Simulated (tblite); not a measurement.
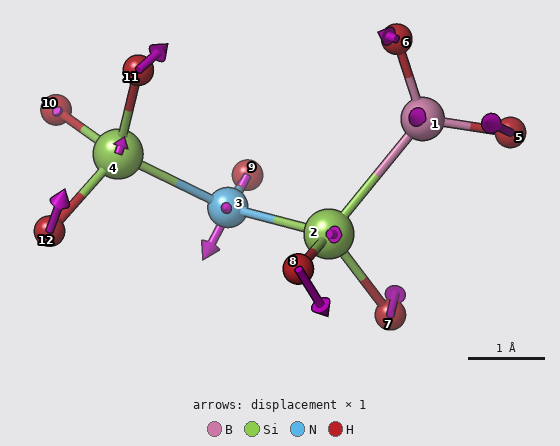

A relaxation of BSi2NH8. The starting structure is drawn; purple arrows show the displacements, at their true length. The two geometries are superimposed by the best rigid fit.

The picture is a ball-and-stick view, seen at a tilt.

Method: GFN2-xTB geometry optimisation, gas phase (tblite 0.8.0). 

**Atoms of which element are displaced furthest, and by how much?**

Hydrogen: up to 1.33 Å, against 0.36 Å for boron.

**What did the optimiser do to the structure, and how much energy did it gain?**

H9 moves most after the best rigid fit: 1.33 Å. Largest moves by element: H 1.33 Å, B 0.36 Å, Si 0.29 Å, N 0.13 Å. Near-neighbour distances that change, for instance: N3–Si4 1.765 → 1.729 Å, N3–H9 1.041 → 1.008 Å, Si4–H12 1.494 → 1.471 Å, Si2–H8 1.472 → 1.485 Å. Among the angles between lasting bonds that change: Si2–N3–Si4 116.8° → 130.2°, B1–Si2–H7 104.3° → 114.7°, N3–Si4–H11 114.4° → 107.3°. Among other motions, groups turn about B1–Si2 by about 60°. After 115 geometry steps the energy has fallen by 8.50 kcal/mol.

Cost: the GFN2-xTB geometry optimisation behind this (12 atoms in its input) took 0.47 s of wall time on one thread of Intel Xeon Platinum 8488C, with a peak memory of 0.18 GiB. The host was shared with other jobs.
